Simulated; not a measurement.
## Electronic structure of AlBH6O in real space

The calculation's input:

```
crystal:
  periodic: [false, false, false]
  atoms:
    - { symbol: B, position_ang: [0.059453, 0.18086, -0.053645] }
    - { symbol: H, position_ang: [0.02434, 0.456682, 1.11611] }
    - { symbol: H, position_ang: [1.113121, 0.183858, -0.652277] }
    - { symbol: H, position_ang: [-0.990586, 0.006494, -0.644243] }
    - { symbol: O, position_ang: [0.091574, -2.145362, 1.090778] }
    - { symbol: Al, position_ang: [-0.746534, -3.041662, -0.144142] }
    - { symbol: H, position_ang: [0.140189, -4.208599, -0.758462] }
    - { symbol: H, position_ang: [-2.281412, -2.764557, -0.498862] }
    - { symbol: H, position_ang: [-0.248846, -1.338314, 1.547443] }
basis:
  gaussian: { orbitals: def2-SVP }
hamiltonian:
  xc: pbe
  dispersion: d4
relax:
  f_tol: 0.03
  max_steps: 50
output:
  orbitals: {}
```

Run with:

```sh
dft run input.yaml --threads 1 --pin off --max-ram 2048MiB --backend cpu --events-out ev --progress --plain --runs-dir out
```

The fields are those of the run's last geometry, not of the input's.

Computed with RKS PBE-D4/def2-SVP.

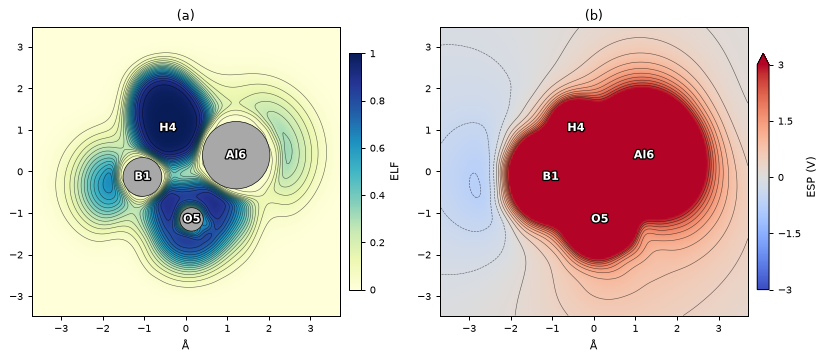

Figure 1. (a) ELF; (b) molecular electrostatic potential on the plane of atoms O5, B1 and Al6. Grey discs cover the atomic cores in the ELF map.

What does the map show?

Answer. The plane passes through B, H, O and Al nuclei.
B–O (1.56 Å): the ELF peaks at about 0.90 between the atoms: a shared but strongly polarised pair.
Al–O (1.88 Å): the ELF peaks at about 0.90 in the valence shell of O, 0.6 Å from its nucleus, and is about 0.45 at the midpoint.
Al–B (2.32 Å): the ELF is about 0.35 at the midpoint.
In this plane, outside the dense part of the molecule, the potential is most negative (−0.7 V) near H2, which lies off the plane.

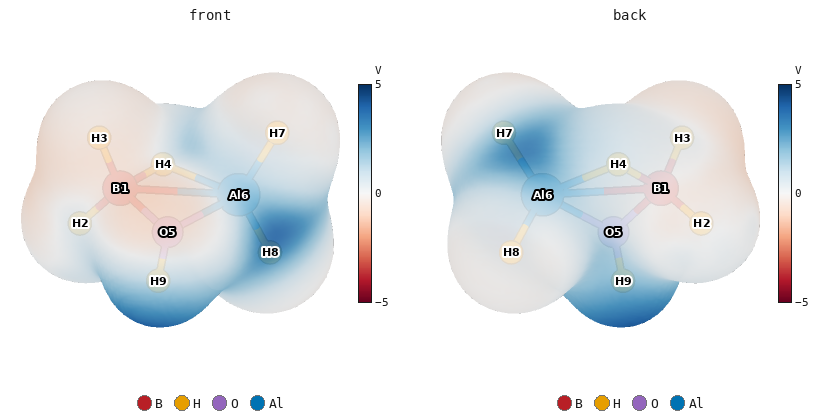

Figure 2. The molecular electrostatic potential painted on the density surface at 0.004 e/bohr³, seen from the front and from behind; red is negative and blue positive.

Where is the surface potential most negative and most positive?

Answer. The most negative region (about −0.9 V) lies over O5, the most positive (about +4.0 V) over Al6 and H9.

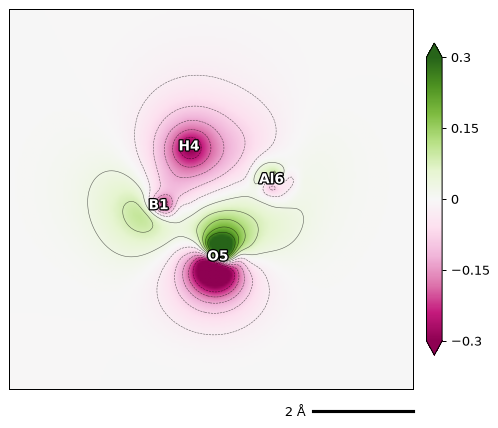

Figure 3. One frontier orbital on the plane of atoms B1, Al6 and O5 (values in Å⁻³ᐟ²; the overall sign is arbitrary).

Which orbital is it: HOMO or LUMO?

Answer. The HOMO, at −7.27 eV. By Hirshfeld shares it lies mainly on B1 (about 25 %), H3 (about 25 %), O5 (about 20 %), H2 (about 5 %) and H4 (about 5 %).

Timing: the PBE-D4/def2-SVP relaxation behind this (9 atoms in its input) took 47 s of wall time on one thread of Intel Xeon Platinum 8259CL (Skylake/Cascade Lake), with a peak memory of 0.15 GiB. The host was shared with other jobs. The program was a development build.
